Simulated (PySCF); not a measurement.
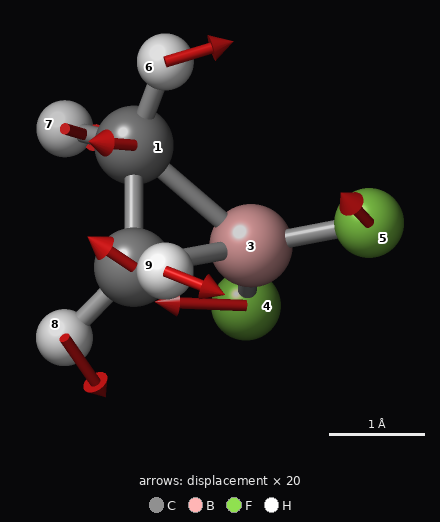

A relaxation of C₂H₄BF₂ (multiplicity 2). The starting structure is drawn; red arrows show the displacements, magnified 20 times. The two geometries are superimposed by the best rigid fit.

Style: ball-and-stick. Shown from a free direction.

The start comes from GFN2-xTB.

Level of theory: PySCF 2.14.0, density-fitted response routines, PBE0-D3(BJ)/def2-SVP geometry optimisation, gas phase. 

Question: What happened in the run?

Answer: The largest move after the best rigid fit is that of an F atom, 0.050 Å. Largest moves by element: F 0.050 Å, H 0.048 Å, C 0.032 Å, B 0.004 Å. Among the contacts that change: B–C 1.677 → 1.699 Å, C–C 1.458 → 1.441 Å, C–H 1.078 → 1.094 Å, B–F 1.344 → 1.339 Å. Bond angles that change, for instance: B–C–H 114.6° → 110.9°, F–B–F 114.6° → 118.0°, B–C–H 114.3° → 111.1°. After 10 geometry steps the energy has fallen by 7.11 kJ/mol. The largest force component goes from 1.1 to 0.0063 eV/Å.

The PBE0-D3(BJ)/def2-SVP geometry optimisation behind this (9 atoms in its input) took 53 s on one thread (processor not recorded).
